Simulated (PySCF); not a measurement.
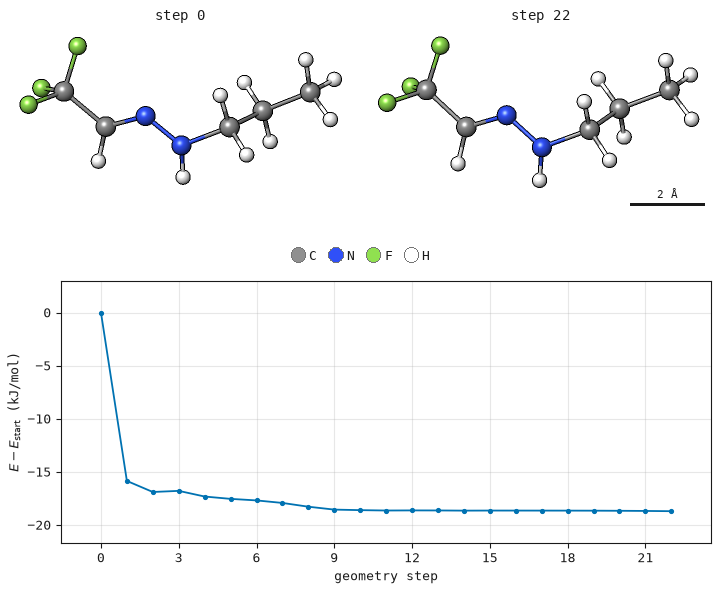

First and last geometry of a relaxation of C$_{5}$H$_{9}$F$_{3}$N$_{2}$, with the history of the run. Style: ball-and-stick. Shown face on.

The start comes from GFN2-xTB. Its atoms were then displaced at random by about 0.01 Å.

All numbers below come from PySCF 2.14.0, density-fitted response routines, PBE0-D3(BJ)/def2-SVP geometry optimisation, gas phase. 

### What do the curves and the structures tell?

It converged. Over 22 geometry steps the energy falls by 18.7 kJ/mol. The atom that moves furthest after the best rigid fit is an F atom (0.30 Å). By element the largest moves are F 0.30 Å, H 0.26 Å, N 0.14 Å, C 0.13 Å. Near-neighbour distances that change, for instance: N–N 1.265 → 1.310 Å, C–N 1.485 → 1.442 Å, C–H 1.065 → 1.103 Å, C–C 1.490 → 1.520 Å. Among the angles between lasting bonds that change: N–N–H 122.7° → 118.9°, C–N–H 114.7° → 118.1°, H–C–H 110.1° → 106.9°.

| step | E − E(0), kJ/mol |
| --- | --- |
| 0 | 0.00 |
| 1 | -15.86 |
| 2 | -16.90 |
| 3 | -16.79 |
| 4 | -17.33 |
| 5 | -17.55 |
| 6 | -17.69 |
| 7 | -17.93 |
| 8 | -18.28 |
| 9 | -18.56 |
| 10 | -18.61 |
| 11 | -18.64 |
| 12 | -18.63 |
| 13 | -18.64 |
| 14 | -18.65 |
| 15 | -18.65 |
| 16 | -18.65 |
| 17 | -18.65 |
| 18 | -18.65 |
| 19 | -18.66 |
| 20 | -18.67 |
| 21 | -18.68 |
| 22 | -18.71 |

The PBE0-D3(BJ)/def2-SVP geometry optimisation behind this (19 atoms in its input) took 3.3 min of wall time on one thread of AMD EPYC 9R45, with a peak memory of 0.79 GiB. The host was shared, so the time is rough.
